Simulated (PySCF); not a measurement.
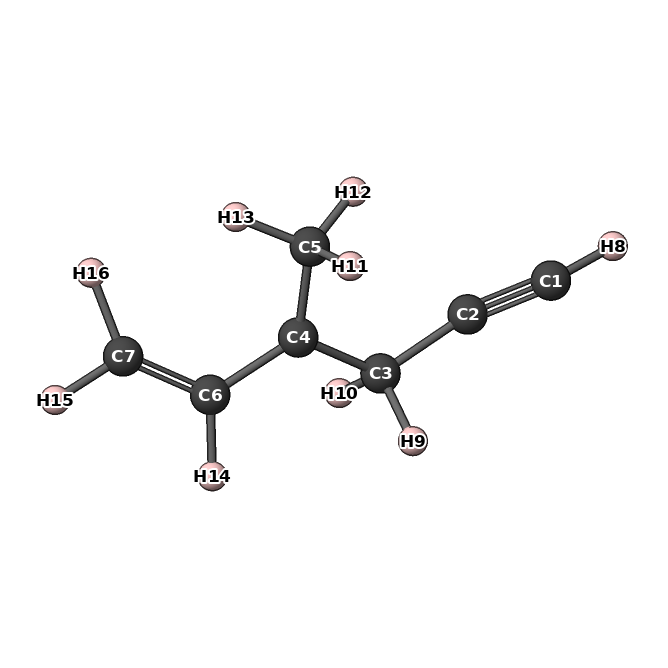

The questions are on isotropic NMR shieldings of the C atoms. Charge +1, singlet. Geometry: a distorted geometry made from a computed GFN2-xTB structure, not a minimum. Level of theory: GIAO PBE0/pcSseg-1 NMR shielding, non-relativistic, gas phase (PySCF 2.14.0).

Question: Which C atom is the most shielded (lowest chemical shift)?

Answer: C5 (129.6 ppm).

Question: Which C atom is the least shielded (highest chemical shift)?

Answer: C4 (−105.9 ppm).

Question: How wide is the range of C shifts?

Answer: 235.5 ppm.

List the isotropic NMR shieldings of the C atoms.

| atom | σ (ppm) |
| --- | --- |
| C1 | 69.1 |
| C2 | 91.3 |
| C3 | 126.4 |
| C4 | −105.9 |
| C5 | 129.6 |
| C6 | 32.4 |
| C7 | −18.0 |

Run time: the PBE0/pcSseg-1 NMR shielding run behind this (16 atoms in its input) took 19 s on one thread (processor not recorded).
